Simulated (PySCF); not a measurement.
**What a change does: NMR shielding calculation on C3H5Cl3OSi**

System: C3H5Cl3OSi.
Method of run A: GIAO PBE0/pcSseg-1 NMR shielding, non-relativistic, gas phase (PySCF 2.14.0).

The geometry comes from this level: GFN2-xTB. Text and figures count atoms from 1; the logs count them from 0 in places.

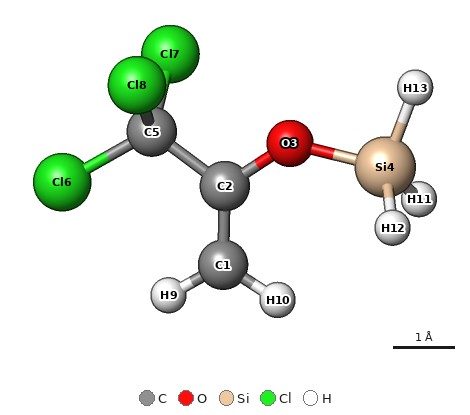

Figure 1. The structure (ball-and-stick view, seen at a tilt; atoms are numbered from 1 in the order of the input). Bond lengths as drawn: C–C 1.32 to 1.51 Å, C–Cl 1.76 to 1.78 Å, C–H 1.07 Å, C–O 1.34 Å, H–Si 1.45 to 1.46 Å and O–Si 1.64 Å.

**Input file, run A**
```
{"job": {"kind": "nmr", "xc": "PBE0", "basis": "pcSseg-1"}, "charge": 0, "multiplicity": 1}
C     -0.707460    -0.610393    -1.252279
C     -0.521138     0.006253    -0.094820
O      0.654350     0.191763     0.512511
Si     2.195456    -0.198478     0.120380
C     -1.632495     0.605496     0.732836
Cl    -3.229148     0.408357     0.020272
Cl    -1.320149     2.349343     0.940278
Cl    -1.634153    -0.163158     2.342358
H     -1.681757    -0.725310    -1.684303
H      0.131416    -1.013363    -1.789076
H      2.564814     0.452011    -1.137140
H      2.320380    -1.649214    -0.021228
H      2.855495     0.347181     1.292482
```

The first line tells a small driver script what to run in PySCF; the rest is the geometry in Å.

Command:
```bash
OMP_NUM_THREADS=1 python <driver script> task.json out
```

Hardware: 1 CPU thread, shared host.

**Output (run A)**
```
coarse grid: 13944 points
cycle   1  E = -1861.5334138373  dE =  1.214e+00  |g| = 8.339e-01  |ddm| = 3.598e+00
cycle   2  E = -1861.2368193169  dE =  2.966e-01  |g| = 1.483e+00  |ddm| = 1.887e+00
cycle   3  E = -1861.6779605993  dE = -4.411e-01  |g| = 1.197e-01  |ddm| = 1.330e+00
cycle   4  E = -1861.6799816140  dE = -2.021e-03  |g| = 7.484e-02  |ddm| = 1.954e-01
cycle   5  E = -1861.6811254262  dE = -1.144e-03  |g| = 2.292e-02  |ddm| = 8.603e-02
cycle   6  E = -1861.6812294339  dE = -1.040e-04  |g| = 5.463e-03  |ddm| = 2.258e-02
cycle   7  E = -1861.6812368985  dE = -7.465e-06  |g| = 1.490e-03  |ddm| = 6.489e-03
final grid: 118856 points
cycle   8  E = -1861.7359875251  dE = -2.909e-05  |g| = 9.529e-03  |ddm| = 2.328e-02
cycle   9  E = -1861.7359610281  dE =  2.650e-05  |g| = 1.462e-02  |ddm| = 1.744e-02
cycle  10  E = -1861.7360030552  dE = -4.203e-05  |g| = 1.512e-03  |ddm| = 1.240e-02
cycle  11  E = -1861.7360034403  dE = -3.851e-07  |g| = 4.880e-04  |ddm| = 1.829e-03
cycle  12  E = -1861.7360034955  dE = -5.520e-08  |g| = 1.150e-04  |ddm| = 5.883e-04
cycle  13  E = -1861.7360034984  dE = -2.866e-09  |g| = 3.304e-05  |ddm| = 1.186e-04
cycle  14  E = -1861.7360034986  dE = -2.469e-10  |g| = 6.590e-06  |ddm| = 3.377e-05
converged SCF energy = -1861.7360034986

GIAO shielding tensors (ppm)
atom      isotropic    diamagn.    paramagn.     s11        s22        s33       span
  0 C       91.829     254.454    -162.625     11.337     95.044    169.105    157.768
  1 C       22.350     248.540    -226.190    -86.062     57.322     95.790    181.852
  2 O      235.495     397.823    -162.328    138.180    244.886    323.419    185.239
  3 Si     388.837     879.497    -490.660    352.268    354.732    459.509    107.241
  4 C       69.299     239.177    -169.879     53.043     69.232     85.621     32.578
  5 Cl     518.652    1144.694    -626.041    209.518    405.328    941.112    731.594
  6 Cl     461.724    1144.370    -682.647    113.381    317.276    954.514    841.133
  7 Cl     462.423    1144.359    -681.936    114.434    318.453    954.382    839.948
  8 H       26.225      29.425      -3.200     22.180     25.155     31.340      9.160
  9 H       27.283      30.967      -3.684     24.558     25.581     31.711      7.154
 10 H       26.672      28.917      -2.245     23.391     24.845     31.780      8.389
 11 H       26.666      28.932      -2.266     23.394     24.826     31.779      8.386
 12 H       26.714      28.620      -1.906     22.431     25.749     31.963      9.532
```

The input of run B differs as follows (lines with − go, lines with + come):
```diff
-"xc": "PBE0"
-"basis": "pcSseg-1"
+"xc": "HCTH407"
+"basis": "aug-cc-pVDZ"
+"pop": false
```

Predict how the results change.

The total energies belong to different models, so their difference says nothing on which is more stable or more accurate. The HOMO goes from −7.64 to −6.54 eV. The LUMO goes from −0.85 to −2.00 eV. The dipole moment goes from 2.79 to 2.52 D. Of all shieldings, the largest change is that of Si4, by +49.7 ppm. The functional changes from PBE0 to HCTH407. The SCF takes 16 iterations against 14. The basis functions go from 189 to 245.

**Output (run B)**
```
coarse grid: 13944 points
cycle   1  E = -1862.6732391726  dE =  1.086e+00  |g| = 8.678e-01  |ddm| = 1.287e+01
cycle   2  E = -1862.0937553013  dE =  5.795e-01  |g| = 1.875e+00  |ddm| = 5.431e+00
cycle   3  E = -1862.8216489244  dE = -7.279e-01  |g| = 2.097e-01  |ddm| = 3.490e+00
cycle   4  E = -1862.8313364311  dE = -9.688e-03  |g| = 9.321e-02  |ddm| = 8.310e-01
cycle   5  E = -1862.8333702843  dE = -2.034e-03  |g| = 3.790e-02  |ddm| = 2.785e-01
cycle   6  E = -1862.8337609775  dE = -3.907e-04  |g| = 9.462e-03  |ddm| = 1.066e-01
cycle   7  E = -1862.8337769922  dE = -1.601e-05  |g| = 5.702e-03  |ddm| = 2.694e-02
cycle   8  E = -1862.8337847621  dE = -7.770e-06  |g| = 1.167e-03  |ddm| = 1.192e-02
final grid: 118856 points
cycle   9  E = -1862.8497814862  dE = -5.207e-05  |g| = 7.556e-03  |ddm| = 3.994e-01
cycle  10  E = -1862.8497481987  dE =  3.329e-05  |g| = 1.469e-02  |ddm| = 5.040e-02
cycle  11  E = -1862.8497913673  dE = -4.317e-05  |g| = 3.070e-03  |ddm| = 2.863e-02
cycle  12  E = -1862.8497938829  dE = -2.516e-06  |g| = 8.886e-04  |ddm| = 7.902e-03
cycle  13  E = -1862.8497940631  dE = -1.802e-07  |g| = 2.139e-04  |ddm| = 1.955e-03
cycle  14  E = -1862.8497940730  dE = -9.939e-09  |g| = 7.527e-05  |ddm| = 6.101e-04
cycle  15  E = -1862.8497940743  dE = -1.291e-09  |g| = 2.377e-05  |ddm| = 2.503e-04
cycle  16  E = -1862.8497940745  dE = -1.578e-10  |g| = 5.572e-06  |ddm| = 6.622e-05
converged SCF energy = -1862.8497940745

GIAO shielding tensors (ppm)
atom      isotropic    diamagn.    paramagn.     s11        s22        s33       span
  0 C      109.929     210.075    -100.146     45.163    107.037    177.588    132.425
  1 C       41.130     192.500    -151.370    -50.937     68.579    105.749    156.686
  2 O      235.268     387.403    -152.135    147.937    243.341    314.527    166.590
  3 Si     438.534     886.395    -447.862    398.383    405.287    511.931    113.548
  4 C       72.656     286.778    -214.122     52.971     74.335     90.662     37.691
  5 Cl     544.640    1147.472    -602.833    256.338    444.626    932.956    676.618
  6 Cl     497.363    1145.605    -648.242    173.621    367.380    951.088    777.467
  7 Cl     498.114    1145.662    -647.548    174.807    368.572    950.962    776.154
  8 H       26.374      40.421     -14.047     22.686     25.325     31.112      8.425
  9 H       27.649      36.690      -9.041     25.310     26.405     31.231      5.921
 10 H       26.501      27.982      -1.482     23.214     24.689     31.599      8.386
 11 H       26.491      28.056      -1.565     23.209     24.671     31.592      8.383
 12 H       26.580      26.187       0.393     22.296     25.716     31.728      9.432
```

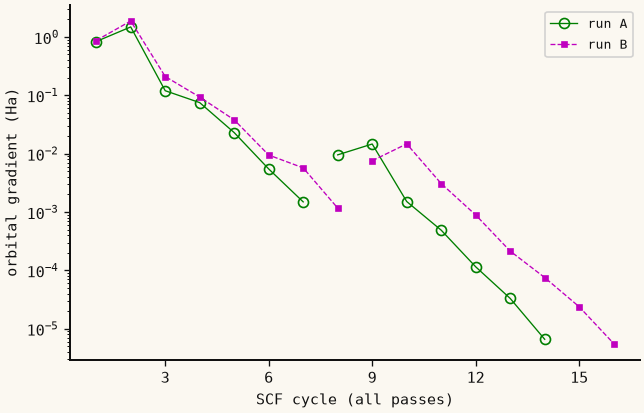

Figure 2. Convergence of the two runs: orbital gradient against the SCF cycle. A break in a curve parts two SCF passes (coarse and final grid). Run A takes 14 cycles in all, and run B takes 16.

**The two runs side by side**

| quantity | run A | run B |
| --- | --- | --- |
| outcome | converged | converged |
| total energy (hartree) | −1861.736003 | −1862.849794 |
| HOMO (eV) | −7.64 | −6.54 |
| LUMO (eV) | −0.85 | −2.00 |
| dipole moment (D) | 2.79 | 2.52 |
| shielding of C1 (ppm) | 91.8 | 109.9 |
| shielding of C2 (ppm) | 22.3 | 41.1 |
| shielding of Si4 (ppm) | 388.8 | 438.5 |
| shielding of C5 (ppm) | 69.3 | 72.7 |
| shielding of Cl6 (ppm) | 518.7 | 544.6 |
| shielding of Cl7 (ppm) | 461.7 | 497.4 |
| shielding of Cl8 (ppm) | 462.4 | 498.1 |
| SCF iterations | 14 | 16 |
| basis functions | 189 | 245 |
| wall time (shared host) | 27 s | 56 s |

Hardware used for the timed runs behind this: one thread of Arm Neoverse V2. The machines were shared with other jobs.
